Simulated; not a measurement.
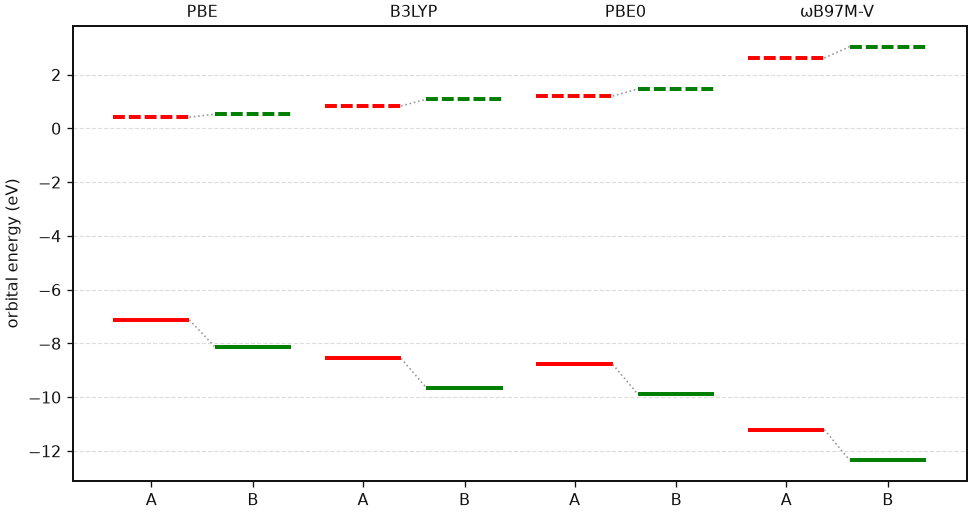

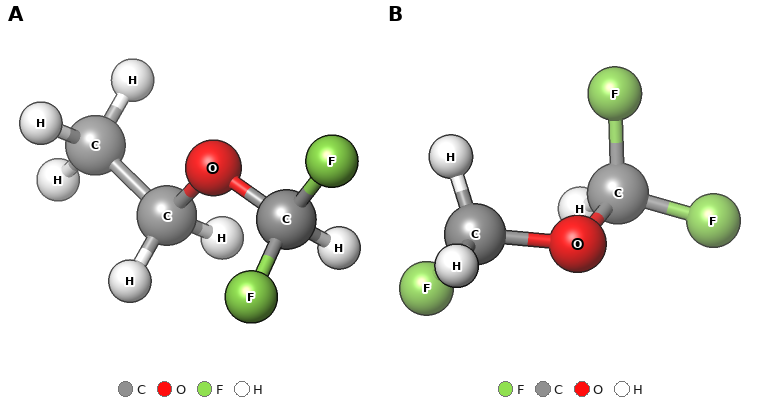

One change: A, C₃H₆F₂O (SMILES CCOC(F)F), becomes B, C₂H₃F₃O (SMILES FCOC(F)F). CH₃ on C is replaced by F. HOMO (solid) and LUMO (dashed) computed in def2-TZVPP at PBE0-D4/def2-TZVP geometries, both minima by their frequencies, gas phase. Empty levels above zero depend strongly on the basis.

**What does the change do to HOMO and LUMO?**

PBE: the HOMO falls by 1.00 eV, the LUMO rises by 0.11 eV, and the separation goes from 7.54 to 8.65 eV. B3LYP: the HOMO falls by 1.10 eV, the LUMO rises by 0.24 eV, and the separation goes from 9.40 to 10.74 eV. PBE0: the HOMO falls by 1.12 eV, the LUMO rises by 0.26 eV, and the separation goes from 9.98 to 11.36 eV. ωB97M-V: the HOMO falls by 1.14 eV, the LUMO rises by 0.43 eV, and the separation goes from 13.82 to 15.39 eV.

**Do the functionals agree on the effect?**

They agree on the direction for both levels; the HOMO shift lies between −1.14 and −1.00 eV and the LUMO shift between 0.11 and 0.43 eV, while the separations themselves differ by up to 6.7 eV between functionals.

Note: one conformer of each flexible molecule.
